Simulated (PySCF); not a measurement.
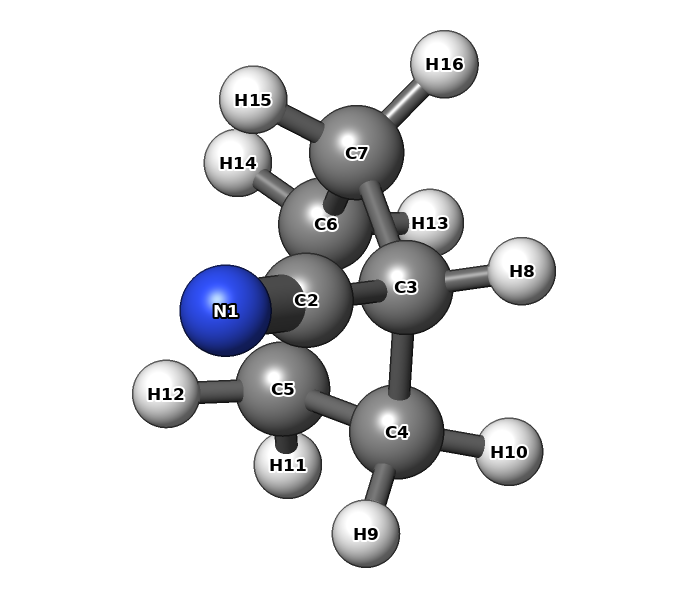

The thickness of each stick grows with its Mayer bond order. Computed geometry: PBE0-D3(BJ)/def2-TZVP optimisation. No frequency run is at hand to confirm it as a minimum. Level of theory: PBE0/pcSseg-2 (PySCF 2.14.0).

List the Mayer bond orders of N1–C2, C2–C3, C3–C4, C3–C7, C4–C5, C5–C6, C6–C7 (bonds between heavy atoms, one of each equivalent set).

| bond | Mayer order | length (Å) |
| --- | --- | --- |
| N1–C2 | 3.04 | 1.151 |
| C2–C3 | 1.00 | 1.455 |
| C3–C4 | 0.98 | 1.546 |
| C3–C7 | 0.98 | 1.557 |
| C4–C5 | 0.96 | 1.522 |
| C5–C6 | 0.97 | 1.523 |
| C6–C7 | 1.00 | 1.532 |

Cost: the PBE0/pcSseg-2 NMR shielding run behind this (16 atoms in its input) took 70 s of wall time on one thread of Arm Neoverse V1, with a peak memory of 1.7 GiB. The host was shared with other jobs, which can slow a run.
